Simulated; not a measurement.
# Quasiparticle gap of PtS2/PtS2 (1T bilayer), part 2 of 2

Wanted: the fundamental gap of PtS2/PtS2 (1T bilayer) with a many-body correction, and what it costs.

PBE, then G0W0 on it, plane waves, PAW. Known limits of the many-body steps: not at the basis limit; coarse mesh for a sheet; no spin polarisation; d states lean on the start; no spin-orbit coupling.

So far. Step 3 (Bands along the symmetry lines): The gap is indirect, with the least direct gap 0.15 eV higher.

## (4) The quasiparticle correction

G0W0 replaces the xc potential by the self-energy, built once from these orbitals. Only a window of levels is corrected, while the sums run over the empty bands that the input names. This step takes PAW set soft_1 files.

This step: G0W0 on PBE, plane waves, PAW; PAW set soft_1.

The input, input.yaml:

```yaml
crystal:
  lattice:
    - [3.5417747364, 0.0, 0.0]
    - [-1.7708873682, 3.0672668962, 0.0]
    - [0.0, 0.0, 40.1]
  atoms:
    - { symbol: Pt, position: [0.0, 0.0, 0.4256054526] }
    - { symbol: S, position: [0.3333333333, 0.6666666667, 0.4564877211] }
    - { symbol: S, position: [0.6666666667, 0.3333333333, 0.3946375626] }
    - { symbol: Pt, position: [0.6666666667, 0.3333333333, 0.5743945474] }
    - { symbol: S, position: [0.0, 0.0, 0.6053624374] }
    - { symbol: S, position: [0.3333333333, 0.6666666667, 0.5435122789] }
  periodic: [true, true, false]
kpoints:
  mp_grid: { grid: [6, 6, 1] }
hamiltonian:
  xc: pbe
  pseudopotentials: { kind: paw, paw: { folder: soft_1 } }
scf:
  occupations: { method: fixed }
  convergence: { dr2_threshold: 1.0e-10 }
gw:
  n_empty_bands: 642
  ecut_chi: 75.0
  qp_bands: [v2, c2]
  qp_kpoints: band_edges
  screening: { model: contour_deformation }
```

The run is started by

```bash
$ dft run input.yaml --threads 4 --pin off --max-ram 17510MiB --backend cpu --events-out ev --progress --plain --runs-dir out
```

Numbers of over 12 decimals in the logs are rounded to 6 here.

The log of the run:

```text
[...]
Crystal: 6 atoms, lattice volume = 435.629 Å³
Basis set: ecut = 420 eV, 8445 PW (Γ)
Bands: 36, of which v1, the nominal top of the filled ones, is band 30 counted from 1 (29 counted from 0)
Symmetry: 12 space group operations
[...]
k-points: 7 of 36
[...]
SCF iter   1: F=—  HF=-28662.486078 eV  |F-HF|=—  |Δ(HF+E_count)|=         —  Δρ=5.13e-2  dr2=1.40e1  ethr=3.10e-3  ⟨swp⟩=7.4  Hψ=1416  notcnv=0  defer=21
[...]
SCF iter  12: F=-28659.833967 eV  HF=-28659.833967 eV  |F-HF|=6.55e-11  |Δ(HF+E_count)|=  3.09e-10  Δρ=8.61e-8  dr2=4.95e-11  ethr=1.00e-12  ⟨swp⟩=24.1  Hψ=1854  notcnv=0
SCF 1 converged in 12 iterations: F = -28659.833967 eV  dr2 = 4.95e-11
[...]
G₀W₀ screening: q 1/7
[... further progress lines ...]
SCF converged after 12 iterations
Free energy (F): -28659.833967 eV
[...]
Internal energy: -28659.833967 eV  (E = F + TS)
E sigma→0 (E₀):  -28659.833967 eV
Fermi energy:    -6.038290 eV
[...]
--- Band table (eV; the first three rows and the last of 7) ---
  k-point 0: bands = [... 26 lower, -6.6283, -6.5803, -6.5803, -6.5316, -3.1539, -3.1539, -3.0694, -3.0694, ... 2 higher]
  k-point 1: bands = [... 26 lower, -6.5129, -6.4970, -6.4386, -6.0383, -4.3626, -4.1917, -3.4926, -3.4075, ... 2 higher]
  k-point 2: bands = [... 26 lower, -7.1937, -7.1580, -6.9473, -6.6044, -4.3133, -3.9474, -3.5401, -3.4416, ... 2 higher]
  k-point 6: bands = [... 26 lower, -7.2480, -7.0544, -7.0544, -6.8501, -4.2913, -4.1903, -4.1903, -4.0466, ... 2 higher]
--- G₀W₀: contour deformation, 7 samples at zero and on the imaginary axis and 1 off it, 36 q-points, 642 empty bands' worth ---
  eigenvalues of the whole cell's RPA ε∞ on this k-mesh (on a slab, of 1 + 4πα/V) = 1.2240, 4.5489, 4.5489; static W/v taken at q = 0 is 0.392771
  gw.qp_kpoints: band_edges: 6 of 7 stored k-points solved, in 1 pass; an edge of the gap read off the rows below is read off those points alone
    valence top: of the k-points left out ik 3 came nearest to being solved in a further pass, in band 30 (counted from 1, as in the quasiparticle table): it holds the edge there only if its correction is more favourable than any solved in that band by at least 1.543 eV; those differ by 0.040 eV
    conduction bottom: of the k-points left out ik 3 came nearest to being solved in a further pass, in band 31 (counted from 1, as in the quasiparticle table): it holds the edge there only if its correction is more favourable than any solved in that band by at least 0.788 eV; those differ by 0.085 eV
    ik  band        ε_KS         Σx   Σc(E_QP)       V_xc       Z   E_QP_lin       E_QP  E_QP is
     0    29     -6.5803   -18.3077     1.6712   -16.3929  0.7184    -6.8257    -6.8239  root
     0    30     -6.5316   -19.0183     2.0659   -16.6800  0.7092    -6.8065    -6.8040  root
     0    31     -3.1539   -16.8120    -3.2689   -20.7271  0.6985    -2.4852    -2.5076  root
     0    32     -3.1539   -16.8120    -3.2689   -20.7271  0.6985    -2.4852    -2.5076  root
     1    29     -6.4386   -22.3564     2.6560   -19.3961  0.7153    -6.7460    -6.7430  root
     1    30     -6.0383   -21.3592     2.2192   -18.8971  0.7192    -6.2828    -6.2812  root
     1    31     -4.3626   -16.1880    -2.7938   -19.5434  0.7329    -3.7918    -3.8010  root
     1    32     -4.1917   -16.3680    -2.9091   -19.8702  0.7289    -3.5873    -3.5986  root
     2    29     -6.9473   -22.4560     2.9295   -19.2061  0.7033    -7.2718    -7.2677  root
     2    30     -6.6044   -22.0293     2.6304   -19.1157  0.7111    -6.8904    -6.8877  root
     2    31     -4.3133   -16.8327    -2.9303   -20.3384  0.7296    -3.7279    -3.7379  root
     2    32     -3.9474   -16.9164    -3.0515   -20.5743  0.7191    -3.3274    -3.3409  root
     4    29     -6.4674   -21.3280     2.4485   -18.5794  0.7155    -6.7705    -6.7675  root
     4    30     -6.1546   -20.7827     2.1435   -18.3879  0.7190    -6.4076    -6.4058  root
     4    31     -4.3516   -15.7126    -2.9978   -19.2817  0.7305    -3.7705    -3.7804  root
     4    32     -4.2733   -15.5957    -3.0263   -19.2094  0.7280    -3.6749    -3.6859  root
     5    29     -6.8749   -23.5241     3.0242   -20.1920  0.7099    -7.1862    -7.1828  root
     5    30     -6.6933   -23.3683     2.8518   -20.2340  0.7135    -6.9785    -6.9758  root
     5    31     -4.2541   -16.0191    -2.9836   -19.5814  0.7268    -3.6648    -3.6755  root
     5    32     -4.1481   -16.0680    -3.0660   -19.7304  0.7234    -3.5398    -3.5518  root
     6    29     -7.0544   -25.6484     3.5609   -21.7728  0.7048    -7.3728    -7.3689  root
     6    30     -6.8501   -25.4455     3.3551   -21.8086  0.7105    -7.1346    -7.1318  root
     6    31     -4.2913   -16.5382    -3.1524   -20.3097  0.7248    -3.6598    -3.6722  root
     6    32     -4.1903   -16.1786    -3.2055   -19.9911  0.7236    -3.5709    -3.5832  root
```

Elapsed: 7.2 min, on 4 threads of Arm Neoverse V2, shared host; peak memory 4.9 GiB.

Numbers from this step:

| Quantity | Value |
| --- | --- |
| bands summed | 672 |
| plane waves in the screening matrix | 699 |
| q-points in the mesh | 36 |
| G0W0 gap on the mesh | 2.480 eV |
| k of the valence top | 0, 0.1667, 0 |
| k of the conduction bottom | 0, 0.1667, 0 |
| starting gap on the mesh | 1.676 eV |
| Z at the valence top | 0.7192 |
| Z at the conduction bottom | 0.7329 |
| least direct G0W0 gap on the computed points | 2.480 eV |

The gap on the mesh goes from 1.68 eV to 2.48 eV, a correction of +0.80 eV. Between the two edge states, bare exchange in place of the xc potential would open the gap by 5.82 eV, and correlation takes back 5.01 eV. The start differs from the 1.34 eV found before because this mesh misses an edge.

Limits: finite bands, cutoff and mesh; coarse mesh for a sheet; no spin polarisation; d states lean on the start; no spin-orbit coupling. v1 is the top filled band, c1 the lowest empty one. Levels before and after the correction, in eV, zero at the valence-band top of each column:

```
           conduction bottom  valence top
Kohn-Sham               1.68         0.00
     G0W0               2.48         0.00
```

```
                    level  occupation  energy (eV)
Kohn-Sham  (0 0.167 0) v2           2       -0.400
Kohn-Sham  (0 0.167 0) v1           2        0.000
Kohn-Sham  (0 0.167 0) c1           0        1.676
Kohn-Sham  (0 0.167 0) c2           0        1.847
     G0W0  (0 0.167 0) v2           2       -0.462
     G0W0  (0 0.167 0) v1           2        0.000
     G0W0  (0 0.167 0) c1           0        2.480
     G0W0  (0 0.167 0) c2           0        2.683
```

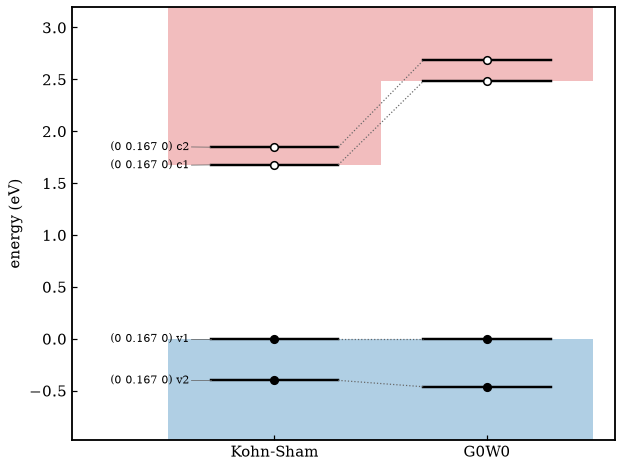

Levels before and after the correction. Shaded: valence and conduction bands. Filled marks are occupied levels, open marks empty ones.

The parts of the quasiparticle energy at the two band edges (eV; QP = start + Σx + Σc − Vxc):

```
 run               edge  start      Σx     Σc     Vxc     Z     QP
G0W0        valence top  -6.04  -21.36   2.22  -18.90  0.72  -6.28
G0W0  conduction bottom  -4.36  -16.19  -2.79  -19.54  0.73  -3.80
```

## (5) What spin-orbit coupling does to the gap

The many-body steps leave out spin-orbit coupling, so its effect is taken from a two-component run, with twice the bands.

This step: DFT, PBE with spin-orbit coupling, plane waves, PAW; PAW set soft_1.

input.yaml: that of step 4 with these lines changed.

```diff
@@ -15,13 +15,23 @@
   mp_grid: { grid: [6, 6, 1] }
+  band_path:
+    path:
+      - [0.0, 0.0, 0.0]
+      - [0.5, 0.0, 0.0]
+      - [0.3333333333, 0.3333333333, 0.0]
+      - [0.1, 0.1, 0.0]
+      - [0.25, 0.0, 0.0]
+      - [0.2, 0.0, 0.0]
+    npoints: 1
 hamiltonian:
   xc: pbe
-  pseudopotentials: { kind: paw, paw: { folder: soft_1 } }
+  pseudopotentials: { kind: paw_fr, paw: { folder: soft_1 } }
 scf:
   occupations: { method: fixed }
-  convergence: { dr2_threshold: 1.0e-10 }
-gw:
-  n_empty_bands: 642
-  ecut_chi: 75.0
-  qp_bands: [v2, c2]
-  qp_kpoints: band_edges
-  screening: { model: contour_deformation }
+  n_extra_bands: 12
+magnetization:
+  noncollinear: true
+  spin_orbit: true
+output:
+  eigenvalues: true
+  forces: true
+  stress: true
```

The log of the run:

```text
[...]
non-collinear run that drives no moment, with spin-orbit: no starting moment large enough to seed its density (crystal.atoms[].spin), no starting occupations that ask for one, no magnetisation constraint and no magnetic field, so the semilocal B_xc is pinned to zero
Crystal: 6 atoms, lattice volume = 435.629 Å³
Basis set: ecut = 420 eV, 8445 PW (Γ), exchange–correlation on 48×48×540 points (8 copies of the dense FFT grid, shifted against one another)
Bands: 72, of which v1, the nominal top of the filled ones, is band 60 counted from 1 (59 counted from 0)
Symmetry: 12 space group operations + 12 with time reversal
[...]
k-points: 7 of 36
Projection manifold: j_resolved (fully-relativistic pseudo-atomic orbitals)
[...]
SCF iter   1: F=—  HF=-28732.176872 eV  |F-HF|=—  |Δ(HF+E_count)|=         —  Δρ=5.27e-2  dr2=1.53e1  dr2_m=0.00e0 (ungated)  ethr=3.10e-3  |M|=0.00e0 ∫|m|=0.00e0 μB  |m|>n=0.0e0 m-floor=0.0e0 τ_xc=0.0e0  β_m=0.30  ⟨swp⟩=7.6  Hψ=1523  notcnv=0  defer=42
[...]
spin=Noncollinear: Resta preconditioning applied to the charge; magnetization (m_x, m_y, m_z) channels mix plain (no charge-response kernel on spin).
SCF iter   2: F=—  HF=-28729.298212 eV  |F-HF|=—  |Δ(HF+E_count)|=    2.88e0  Δρ=1.81e-2  dr2=5.08e-1  dr2_m=0.00e0 (ungated)  ethr=3.10e-3  |M|=0.00e0 ∫|m|=0.00e0 μB  |m|>n=0.0e0 m-floor=0.0e0 τ_xc=0.0e0  β_m=0.31  ⟨swp⟩=5.1  Hψ=819  notcnv=0  defer=40
[...]
SCF iter  12: F=-28729.238066 eV  HF=-28729.238066 eV  |F-HF|=9.82e-11  |Δ(HF+E_count)|=   1.89e-8  Δρ=5.78e-7  dr2=2.50e-9  dr2_m=0.00e0 (ungated)  ethr=1.67e-10  |M|=0.00e0 ∫|m|=0.00e0 μB  |m|>n=0.0e0 m-floor=0.0e0 τ_xc=0.0e0  ⟨swp⟩=3.9  Hψ=1026  notcnv=0
SCF 1 converged in 12 iterations: F = -28729.238066 eV  dr2 = 2.50e-9
[...]
SCF converged after 12 iterations
Magnetization: |M| = 0.0000 μB,  M = (+0.0000, +0.0000, +0.0000) μB
Absolute magnetization: 0.0000 μB (∫|m|)
  site 0: m = (+0.0000, +0.0000, +0.0000) μB, |m| = 0.0000 μB  (R = 0.99 Å)
  site 1: m = (+0.0000, +0.0000, +0.0000) μB, |m| = 0.0000 μB  (R = 0.99 Å)
  site 2: m = (+0.0000, +0.0000, +0.0000) μB, |m| = 0.0000 μB  (R = 0.99 Å)
  site 3: m = (+0.0000, +0.0000, +0.0000) μB, |m| = 0.0000 μB  (R = 0.99 Å)
  site 4: m = (+0.0000, +0.0000, +0.0000) μB, |m| = 0.0000 μB  (R = 0.99 Å)
  site 5: m = (+0.0000, +0.0000, +0.0000) μB, |m| = 0.0000 μB  (R = 0.99 Å)
Free energy (F): -28729.238066 eV
[...]
Internal energy: -28729.238066 eV  (E = F + TS)
E sigma→0 (E₀):  -28729.238066 eV
Fermi energy:    -6.019392 eV
[...]
--- Forces (eV/Å), atoms counted from 1 ---
  atom   1  Pt     0.00000000    -0.00000000    -0.06355378
  atom   2  S     -0.00000000    -0.00000000    -0.00302285
  atom   3  S      0.00000000     0.00000000    -0.09942389
  atom   4  Pt     0.00000000     0.00000000     0.06355378
  atom   5  S      0.00000000    -0.00000000     0.09942389
  atom   6  S      0.00000000     0.00000000     0.00302285
  max |Σ_I F_I| component: 2.73e-17 eV/Å
--- 2D stress c σ (N/m, compression-positive) ---
        2.927600       0.000000       0.000000
        0.000000       2.927600       0.000000
        0.000000       0.000000       0.000000
  P = ½ c Tr σ = 2.9276 N/m
--- Band table (eV; the first three rows and the last of 7) ---
  k-point 0: bands = [... 56 lower, -6.5166, -6.5166, -6.4945, -6.4945, -3.2761, -3.2761, -3.1951, -3.1951, ... 8 higher]
  k-point 1: bands = [... 56 lower, -6.3506, -6.3506, -6.0194, -6.0194, -4.3475, -4.3475, -4.1860, -4.1860, ... 8 higher]
  k-point 2: bands = [... 56 lower, -6.8132, -6.8132, -6.5420, -6.5420, -4.2858, -4.2858, -3.9387, -3.9387, ... 8 higher]
  k-point 6: bands = [... 56 lower, -6.9479, -6.9479, -6.8217, -6.8217, -4.2691, -4.2691, -4.2094, -4.2094, ... 8 higher]
```

Elapsed: 24 s, on 4 threads; peak memory 1.9 GiB; 95 s of CPU time.

This step gave:

```
gap                             : 1.362 eV
valence top at                  : k = (0.100, 0.100, 0.000)
conduction bottom at            : k = (0.250, 0.000, 0.000)
least direct gap                : 1.495 eV
cell height                     : 40.1 Å
thickness between outer atoms   : 8.450 Å
ionisation potential (top face) : 6.006 eV
electron affinity (top face)    : 4.644 eV
```

The gap stands +0.02 eV against PBE.

With spin-orbit coupling the PBE gap goes from 1.340 eV to 1.362 eV, a change of +0.022 eV, read at the same corners and edge points and on the mesh. Added to the G0W0 gap, 2.480 eV, it gives 2.502 eV.

## (6) Results

- PBE gap: 1.34 eV, indirect
- G0W0 gap on the mesh: 2.48 eV, from k = (0.000, 0.167, 0.000) to k = (0.000, 0.167, 0.000)
- with the spin-orbit change: 2.50 eV
- GW settings: 6×6×1 mesh, 642 empty bands, screening to 75 eV, PAW set soft_1 files
- known limits: not at the basis limit; coarse mesh for a sheet; no spin polarisation; d states lean on the start

The starting gap on the GW mesh lies 0.34 eV above that of the first step, which used other files or more points, so the gap over the zone is lower by roughly that much. G0W0 changes the gap by +0.80 eV, from 1.68 eV to 2.48 eV on the mesh: the valence edge shifts by −0.24 eV and the conduction edge by +0.56 eV on the run's own scale; in a sheet such absolute shifts are far from their band limit. Z is 0.72 and 0.73 at the edges, as usual for well-defined quasiparticles. The GW step took 7.2 min, about 77 times the 5.6 s of the PBE step. The run is at finite bands, cutoff and mesh; with a second rung (289 bands and 41 eV gave 2.42 eV, 672 bands and 75 eV 2.48 eV), a line in one over the bands estimates the limit at 2.52 eV on this mesh. The mesh in the plane is coarse for a sheet; gap and any exciton binding can still move on denser ones. The runs have no spin polarisation. For a closed low-spin shell that is the natural state; where a d or f shell is open it is a constraint, and the gap is then not the crystal's own. With d states at the gap, one-shot GW leans hard on its start.

[Paths, hosts, dates, memory and timing lines, banners, echoed tables and standing remarks are left out of the program output.]

[Logs are printed without paths, hosts, clocks, repeated set-up lines and the standing remarks that a program may print on its own settings, such as how far it seeks lower states.]

[Runs of the session that timed out or met a known fault of the program may be left out.]

[Cells called generated may have been cut or substituted from an entry of the Crystallography Open Database or the Materials Project.]

[Hosts, paths, dates, database ids (printed as entryN), source tags and the programs' standing remarks are cut or masked in the printed files.]
